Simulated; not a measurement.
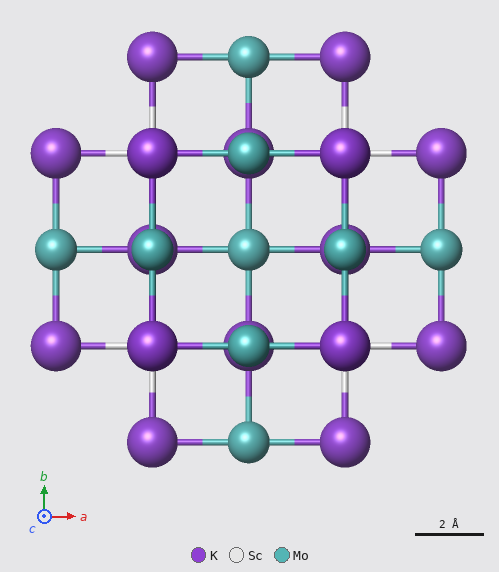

Starting structure of solid K$_{3}$ScMo$_{3}$ (built on the Ca3PCl3 type). A ball-and-stick model of the cell of the calculation, seen along the c axis.

The calculation used DFT PBE, scalar-relativistic, plane waves, PAW; settings changed.

Input
```yaml
crystal:
  lattice:
    - [5.6780335996, 0.0, 0.0]
    - [0.0, 5.6780335996, 0.0]
    - [0.0, 0.0, 5.6780335996]
  atoms:
    - { symbol: K, position: [0.5, 0.0, 0.0] }
    - { symbol: K, position: [0.0, 0.5, 0.0] }
    - { symbol: K, position: [0.0, 0.0, 0.5] }
    - { symbol: Sc, position: [0.0, 0.0, 0.0] }
    - { symbol: Mo, position: [0.0, 0.5, 0.5] }
    - { symbol: Mo, position: [0.5, 0.0, 0.5] }
    - { symbol: Mo, position: [0.5, 0.5, 0.0] }
basis:
  ecutwfc: 420
  xc_grid: 4
kpoints:
  mp_grid: { grid: [8, 8, 8] }
hamiltonian:
  xc: pbe
scf:
  occupations: { method: tetrahedron_uncorrected }
output:
  forces: true
  eigenvalues: true
  stress: true
relax:
  adjacent_minimum: "off"
  f_tol: 0.01
  max_steps: 80
  cell: { stress_tol: 0.05 }
```

Launched with:
```bash
dft run input.yaml --threads 1 --pin off --max-ram 2560MiB --backend cpu --events-out ev --progress --plain --runs-dir out
```

**What does the optimiser find from here?**

No atom moves by more than 0.005 Å relative to the cell. The drawn cell changes as follows: a = b = c 5.678 → 5.724 Å (+0.8 %); the volume changes by +2.4 %. Among the contacts that change: K1–Sc4 2.839 → 2.862 Å, K1–Mo6 2.839 → 2.862 Å. The space group stays Pm-3m (No. 221). After 2 accepted moves (3 points after the start) the energy has fallen by 1.0 meV per atom. All forces vanish by symmetry, so only the cell relaxes. The pressure goes from 0.51 to 0.01 GPa. The SCF was repeated once at an unchanged geometry on a basis and grid sized afresh for the cell, which shifted the energy by less than 0.05 meV per atom at most.

History of the run:

| step | E − E(0), meV/atom | pressure, GPa | volume, Å³/atom | note |
| --- | --- | --- | --- | --- |
| 0 | 0.00 | 0.51 | 26.151 |  |
| 1 | -0.84 | 0.18 | 26.563 |  |
| 2 | -0.95 | 0.01 | 26.792 |  |
| 3 | -1.00 | 0.01 | 26.792 | same geometry, new basis |

The structure at the end:

```xyz
7
Lattice="5.7240 0.0000 0.0000 0.0000 5.7240 0.0000 0.0000 0.0000 5.7240" Properties=species:S:1:pos:R:3 pbc="T T T"
K     2.8620    5.7240    5.7240
K     5.7240    2.8620    5.7240
K     5.7240    5.7240    2.8620
Sc    5.7240    5.7240    5.7240
Mo    5.7240    2.8620    2.8620
Mo    2.8620    5.7240    2.8620
Mo    2.8620    2.8620    5.7240
```

Cost: the run behind this (7 atoms in its input) took 55 s of wall time on one thread of virtual AMD Turin (Zen 5), with a peak memory of 0.77 GiB. The host was shared with other jobs. The program was a development build.
